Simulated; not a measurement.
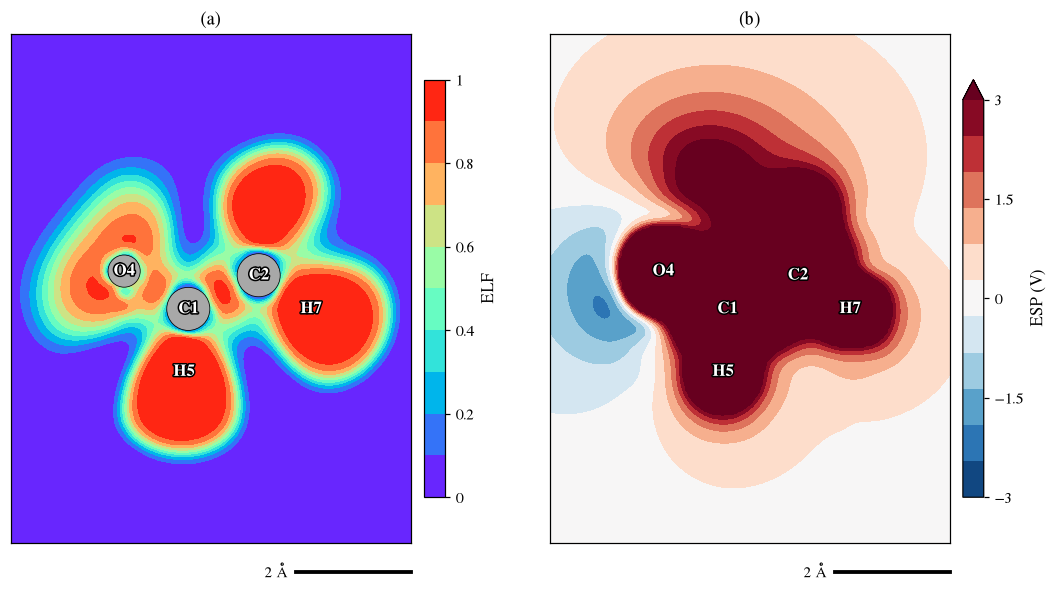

*C₂H₄MgO. (a) electron localisation function; (b) electrostatic potential on the plane of atoms C1, C2 and H7. Grey discs cover the atomic cores in the ELF map.*

Geometry: PBE0-D3(BJ)/pcseg-1.

Theory: isolated molecule in a Gaussian basis; Kohn-Sham density functional theory, functional PBE0.

```xyz
8

C     0.2621    1.3984   -0.5985
C    -0.4578    0.4598   -1.2795
Mg   -1.6699    1.1980    0.8613
O    -0.2770    2.3329    0.1414
H     1.3618    1.3437   -0.5974
H    -2.8850    0.6244    1.8941
H     0.0245   -0.3625   -1.8014
H    -1.5092    0.6460   -1.5374
```

Question: Describe what can be read from this map.

Answer:
- The plane passes through C, O and H nuclei.
- C–O (1.31 Å): the ELF peaks at about 0.85 between the atoms; a polar covalent bond.
- C–C (1.36 Å): the ELF peaks at about 0.95 between the atoms: localised, covalent bonding.
- C–H (1.09 Å): the ELF climbs to about 1 towards the hydrogen, as it does in any bond to H; an ordinary covalent bond to hydrogen.
- Outside the dense part of the molecule the potential is most negative (−2.0 V) near O4.

Run time: the run behind this (8 atoms in its input) took 4.5 s of wall time on one thread of Intel Xeon 6975P-C (Granite Rapids). The command was `dft run input.yaml --threads 1 --pin off --max-ram 2610MiB --events-out events.jsonl --progress --plain --runs-dir runs`. The host was shared, and the program was a development build.
